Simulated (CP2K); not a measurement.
# H3NO (hydroxylamine) at HF/STO-3G

Aim: the vertical singlet–triplet gap of H3NO (hydroxylamine) at HF/STO-3G, from 2 runs. 

The results are computed with CP2K 2026.2.

2 further runs of the same task are left out: 2 set aside as unsound or not needed.

## (1) Starting point

The species is H3NO (5 atoms), meant as a singlet with charge 0. SMILES: `NO`. The coordinates come from a PBE0-D4/def2-TZVP relaxation. This is one conformer, not always the lowest.

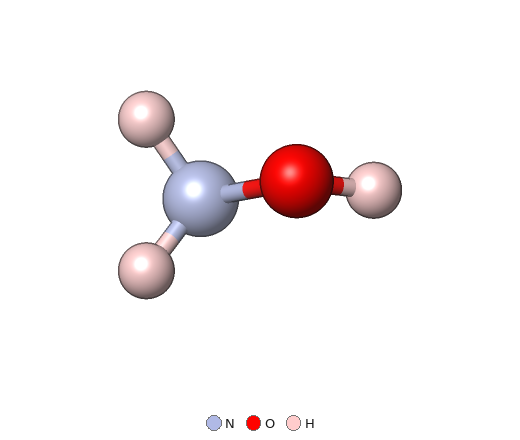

The structure, seen from a chosen angle (nitrogen light blue, oxygen red, hydrogen pink).

## (2) The energy at HF/STO-3G

File job.inp:

```
&GLOBAL
   PROJECT job
   RUN_TYPE ENERGY
   PRINT_LEVEL MEDIUM
&END GLOBAL
&FORCE_EVAL
   METHOD Quickstep
   &DFT
      BASIS_SET_FILE_NAME ./sto_3g.basis
      POTENTIAL_FILE_NAME POTENTIAL
      CHARGE 0
      MULTIPLICITY 1
      &QS
         METHOD GAPW
         EPS_DEFAULT 1.0E-10
      &END QS
      &MGRID
         CUTOFF 280
         REL_CUTOFF 50
         NGRIDS 4
      &END MGRID
      &POISSON
         PERIODIC NONE
         POISSON_SOLVER MULTIPOLE
      &END POISSON
      &SCF
         SCF_GUESS ATOMIC
         EPS_SCF 1.0E-07
         MAX_SCF 150
         ADDED_MOS 3
         &DIAGONALIZATION
            ALGORITHM STANDARD
         &END DIAGONALIZATION
         &MIXING
            METHOD DIRECT_P_MIXING
            ALPHA 0.4
         &END MIXING
      &END SCF
      &XC
         &XC_FUNCTIONAL NONE
         &END XC_FUNCTIONAL
         &HF
            FRACTION 1
            &SCREENING
               EPS_SCHWARZ 1.0E-10
               SCREEN_ON_INITIAL_P F
            &END SCREENING
            &INTERACTION_POTENTIAL
               POTENTIAL_TYPE COULOMB
            &END INTERACTION_POTENTIAL
            &MEMORY
               MAX_MEMORY 1050
            &END MEMORY
         &END HF
      &END XC
      &PRINT
         &MOMENTS
            PERIODIC F
            REFERENCE COM
            MAX_MOMENT 1
         &END MOMENTS
         &MO ON
            ENERGIES T
            OCCUPATION_NUMBERS T
            NDIGITS 6
            &EACH
               QS_SCF 0
            &END EACH
            ADD_LAST NUMERIC
         &END MO
         &LOWDIN ON
         &END LOWDIN
         &HIRSHFELD OFF
         &END HIRSHFELD
      &END PRINT
   &END DFT
   &SUBSYS
      &CELL
         ABC [angstrom] 9.2 9.2 8
         PERIODIC NONE
      &END CELL
      &COORD
         UNIT bohr
         N     -0.3120316    -0.6827392    -0.6069233
         O      0.6887296     1.2586332     0.9600943
         H     -0.3074395    -2.2488119     0.5041222
         H     -2.1574058    -0.2075675    -0.8432147
         H      2.0881663     1.8804665    -0.0140596
      &END COORD
      &TOPOLOGY
         &CENTER_COORDINATES
         &END CENTER_COORDINATES
      &END TOPOLOGY
      &KIND N
         BASIS_SET STO-3G
         POTENTIAL ALL
         LEBEDEV_GRID 194
         RADIAL_GRID 100
      &END KIND
      &KIND O
         BASIS_SET STO-3G
         POTENTIAL ALL
         LEBEDEV_GRID 194
         RADIAL_GRID 100
      &END KIND
      &KIND H
         BASIS_SET STO-3G
         POTENTIAL ALL
         LEBEDEV_GRID 194
         RADIAL_GRID 100
      &END KIND
   &END SUBSYS
&END FORCE_EVAL
```

The run is started by

```sh
OMP_NUM_THREADS=1 cp2k.psmp job.inp > job.out
```

What it wrote:

```text
CP2K| version string:                                       CP2K version 2026.2
[...]
 GLOBAL| Method name                                                        CP2K
[...]
 GLOBAL| Run type                                                         ENERGY
[...]
 DFT| Spin restricted Kohn-Sham (RKS) calculation                            RKS
 DFT| Multiplicity                                                             1
[...]
 DFT| Charge                                                                   0
[...]
 QS| Method:                                                                GAPW
[...]
 QS| Density cutoff [a.u.]:                                                140.0
[...]
 QS| Relative density cutoff [a.u.]:                                        25.0
[...]
                             - Atoms:                                          5
[...]
                             - Spherical basis functions:                     13
[...]
 Number of electrons:                                                         18
[...]
     1 P_Mix/Diag. 0.40E+00    0.3     0.63095791      -128.8539839522 -1.29E+02
[...]
    15 DIIS/Diag.  0.50E-07    0.1     0.00000003      -129.2595235812 -1.99E-13
  *** SCF run converged in    15 steps ***
[...]
  Overlap energy of the core charge distribution:               0.00000039709778
  Self energy of the core charge distribution:               -124.94111884766130
  Core Hamiltonian energy:                                    -10.89936224995864
  Hartree energy:                                              38.39704191234446
  Exchange-correlation energy:                                  0.00000000000000
  Hartree-Fock Exchange energy:                               -16.05602715042523
[...]
                     Mulliken Population Analysis
 #  Atom  Element  Kind  Atomic population                           Net charge
       1     N        1          7.299290                             -0.299290
       2     O        2          8.239688                             -0.239688
       3     H        3          0.834547                              0.165453
       4     H        3          0.834674                              0.165326
       5     H        3          0.791801                              0.208199
 # Total charge                             18.000000                  0.000000
[...]
  Dipole moment [Debye]
    X= -0.2902740E+00 Y= -0.2502560E+00 Z=  0.2414063E-01  Total=      0.3840180
 ENERGY| Total FORCE_EVAL ( QS ) energy [hartree]           -129.259523581154326
[...]
```

Wall time 2.7 s (1 thread of Arm Neoverse V2, shared host); peak memory 0.39 GiB.

## (3) The triplet

File qs.inp:

```
&GLOBAL
  PROJECT_NAME qs
  RUN_TYPE ENERGY
  PRINT_LEVEL MEDIUM
&END GLOBAL

&FORCE_EVAL
  METHOD Quickstep
  &DFT
    BASIS_SET_FILE_NAME ./sto_3g.basis
    POTENTIAL_FILE_NAME POTENTIAL
    CHARGE 0
    MULTIPLICITY 3
    UNRESTRICTED_KOHN_SHAM T
    &QS
      METHOD GAPW
      EPS_DEFAULT 1.0E-10
    &END QS
    &MGRID
      CUTOFF 280
      REL_CUTOFF 50
      NGRIDS 4
    &END MGRID
    &POISSON
      PERIODIC NONE
      POISSON_SOLVER MULTIPOLE
    &END POISSON
    &SCF
      SCF_GUESS ATOMIC
      EPS_SCF 1.0E-07
      MAX_SCF 150
      ADDED_MOS 10
      &DIAGONALIZATION
        ALGORITHM STANDARD
      &END DIAGONALIZATION
      &MIXING
        METHOD DIRECT_P_MIXING
        ALPHA 0.4
      &END MIXING
    &END SCF
    &XC
      &XC_FUNCTIONAL NONE
      &END XC_FUNCTIONAL
      &HF
        FRACTION 1
        &SCREENING
          EPS_SCHWARZ 1.0E-10
          SCREEN_ON_INITIAL_P F
        &END SCREENING
        &INTERACTION_POTENTIAL
          POTENTIAL_TYPE COULOMB
        &END INTERACTION_POTENTIAL
        &MEMORY
          MAX_MEMORY 1050
        &END MEMORY
      &END HF
    &END XC
    &PRINT
      &MOMENTS
        PERIODIC F
        REFERENCE COM
        MAX_MOMENT 1
      &END MOMENTS
      &MO ON
        ENERGIES T
        OCCUPATION_NUMBERS T
        NDIGITS 6
        &EACH
          QS_SCF 0
        &END EACH
        ADD_LAST NUMERIC
      &END MO
      &LOWDIN ON
      &END LOWDIN
      &HIRSHFELD OFF
      &END HIRSHFELD
      &MO_MOLDEN ON
        NDIGITS 8
      &END MO_MOLDEN
    &END PRINT
  &END DFT
  &SUBSYS
    &CELL
      ABC [angstrom] 9.2 9.2 8
      PERIODIC NONE
    &END CELL
    &COORD
      UNIT bohr
      N     -0.3120316    -0.6827392    -0.6069233
      O      0.6887296     1.2586332     0.9600943
      H     -0.3074395    -2.2488119     0.5041222
      H     -2.1574058    -0.2075675    -0.8432147
      H      2.0881663     1.8804665    -0.0140596
    &END COORD
    &TOPOLOGY
      &CENTER_COORDINATES
      &END CENTER_COORDINATES
    &END TOPOLOGY
    &KIND N
      BASIS_SET STO-3G
      POTENTIAL ALL
      LEBEDEV_GRID 194
      RADIAL_GRID 100
    &END KIND
    &KIND O
      BASIS_SET STO-3G
      POTENTIAL ALL
      LEBEDEV_GRID 194
      RADIAL_GRID 100
    &END KIND
    &KIND H
      BASIS_SET STO-3G
      POTENTIAL ALL
      LEBEDEV_GRID 194
      RADIAL_GRID 100
    &END KIND
  &END SUBSYS
&END FORCE_EVAL
```

The run is started by

```sh
OMP_NUM_THREADS=1 cp2k.psmp -i qs.inp > qs.out 2>&1
```

What it wrote, shortened:

```text
CP2K| version string:                                       CP2K version 2026.2
[...]
 GLOBAL| Method name                                                        CP2K
[...]
 GLOBAL| Run type                                                         ENERGY
[...]
 DFT| Spin unrestricted (spin-polarized) Kohn-Sham calculation               UKS
 DFT| Multiplicity                                                             3
[...]
 DFT| Charge                                                                   0
[...]
 QS| Method:                                                                GAPW
[...]
 QS| Density cutoff [a.u.]:                                                140.0
[...]
 QS| Relative density cutoff [a.u.]:                                        25.0
[...]
                             - Atoms:                                          5
[...]
                             - Spherical basis functions:                     13
[...]
 Number of electrons:                                                         10
[...]
     1 P_Mix/Diag. 0.40E+00    0.3     0.34399629      -129.0475658918 -1.29E+02
[...]
    28 DIIS/Diag.  0.78E-07    0.2     0.00000010      -128.9398033900  2.84E-14
  *** SCF run converged in    28 steps ***
[...]
  Overlap energy of the core charge distribution:               0.00000039709778
  Self energy of the core charge distribution:               -124.94111884766130
  Core Hamiltonian energy:                                     -9.93306896281092
  Hartree energy:                                              37.78883146056054
  Exchange-correlation energy:                                  0.00000000000000
  Hartree-Fock Exchange energy:                               -16.20157912253174
[...]
  Ideal and single determinant S**2 :                    2.000000       2.012784
[...]
                     Mulliken Population Analysis
 #  Atom  Element  Kind  Atomic population (alpha,beta) Net charge  Spin moment
       1     N        1         4.260523     2.923734    -0.184257     1.336789
       2     O        2         4.560108     3.714739    -0.274847     0.845369
[...]
  Dipole moment [Debye]
    X= -0.8103159E+00 Y= -0.1247819E+01 Z= -0.7736450E+00  Total=      1.6769588
 ENERGY| Total FORCE_EVAL ( QS ) energy [hartree]           -128.939803390024309
[...]
```

It took 6.6 s on 1 thread of Arm Neoverse V2, shared host; peak memory 0.41 GiB.

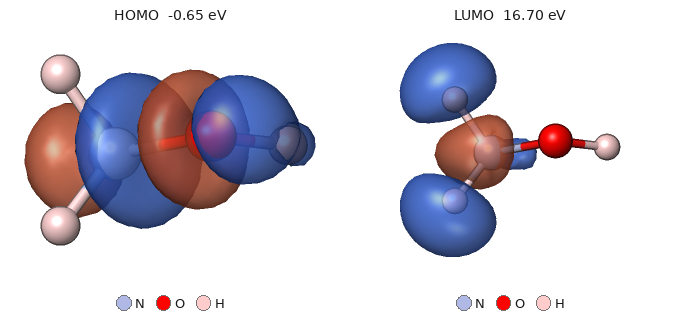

Frontier orbitals of this run (spin up), surfaces at ±0.2 Å^-3/2.

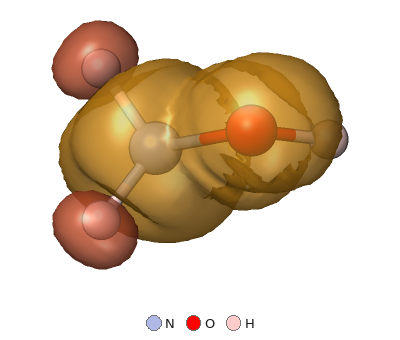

Spin density, surfaces at ±0.03 e/Å³.

## (4) Outcome

Level: HF/STO-3G.

| quantity | value |
| --- | --- |
| singlet: total energy | -129.25952 Eh |
| singlet: dipole moment | 0.38 D |
| singlet: HOMO energy | -9.13 eV |
| singlet: LUMO energy | 15.06 eV |
| singlet: HOMO–LUMO gap | 24.19 eV |
| triplet: total energy | -128.93980 Eh |
| triplet: dipole moment | 1.68 D |
| triplet: HOMO energy (highest over α and β) | -0.65 eV |
| triplet: LUMO energy (lowest over α and β) | 6.33 eV |
| triplet: ⟨S²⟩ | 2.013 |
| vertical energy of the triplet above the singlet | 8.700 eV |

In words: At this shape the triplet lies 8.70 eV (839 kJ/mol) above the singlet. In a minimal basis such a difference can be off by several eV, whatever the method.
